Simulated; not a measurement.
AlHO₂ (SMILES [O]=[Al][OH])

```xyz
4

Al    0.0053   -0.0460   -0.6168
O    -0.0073    0.0775   -2.2135
O     0.0205   -0.2067    1.0472
H    -0.0177    0.3993    1.7863
```

Geometry: PBE0-D4/def2-SVP.

The calculation used isolated molecule in a Gaussian basis; Kohn-Sham density functional theory, functional PBE0.

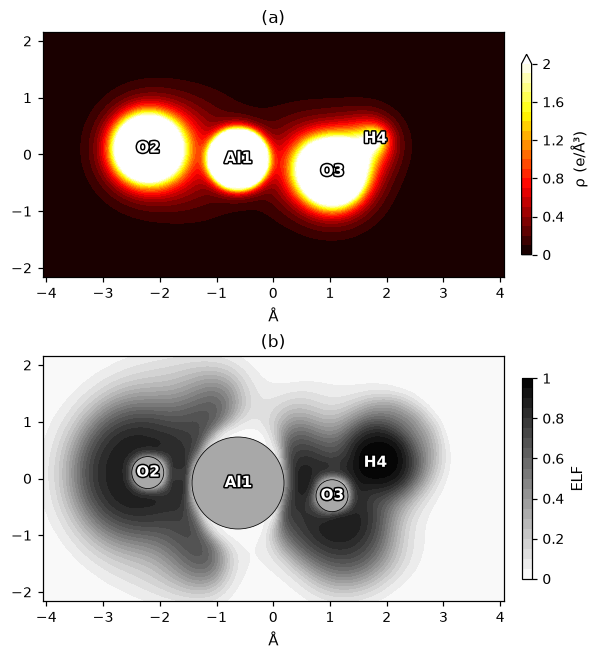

Figure 1. (a) electron density; (b) ELF on the molecular plane. Grey discs cover the atomic cores in the ELF map.

**Interpret the plot.**

Atoms in the plane: Al, O and H.
Al–O (1.60 Å): ρ is about 1.1 e/Å³ halfway; the ELF peaks at about 0.80 in the valence shell of O, 0.6 Å from its nucleus, and is about 0.25 at the midpoint.
O–H (0.96 Å): the density is about 3.8 e/Å³ at the midpoint; the ELF climbs to about 1 towards the hydrogen, as it does in any bond to H; an ordinary covalent bond to hydrogen.
Al–O (1.67 Å): ρ at the midpoint is about 0.94 e/Å³; the ELF peaks at about 0.85 in the valence shell of O, 0.5 Å from its nucleus, and is about 0.40 at the midpoint.
The ELF also peaks beside O3 and O2, away from the bonds: lone-pair regions.

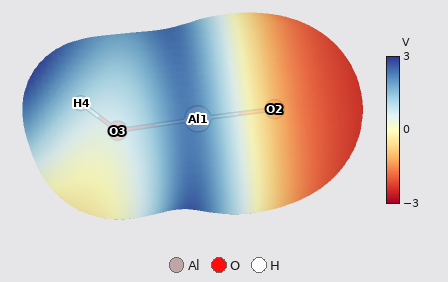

Figure 2. The molecular electrostatic potential painted on the density surface at 0.001 e/bohr³, seen across its widest extent; the colour scale runs from red (negative) to blue (positive).

**Describe the electrostatic potential map.**

The most negative region (about −2.4 V, or −55 kcal/mol for a unit charge) lies over O2, the most positive (about +2.8 V, or +65 kcal/mol for a unit charge) over H4. O2 is a likely acceptor of a hydrogen bond.

**What dipole moment does the calculation give?**

Its dipole moment is 5.36 D.

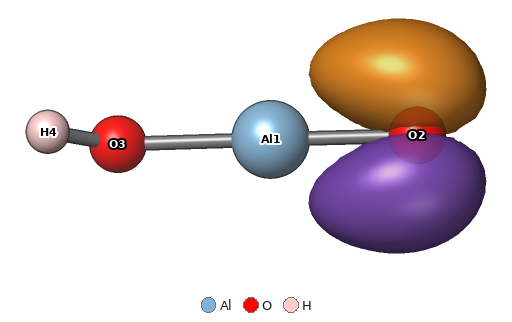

Figure 3. The HOMO at ±0.2 Å⁻³ᐟ² (orange and purple are the two phases), seen from one side.

**Where does this orbital lie, and at what energy?**

It lies mainly on O2 (about 80 %) and Al1 (about 20 %); it changes sign across the molecular plane (π type). Its energy is −7.57 eV.

Time and hardware: the run behind this (4 atoms in its input) needed 1.3 s of wall time on 2 threads of Arm Neoverse V2. Command: `dft run input.yaml --threads 2 --pin off --max-ram 5220MiB --events-out events.jsonl --progress --plain --runs-dir runs`. The host was shared with other jobs. The program was a development build.
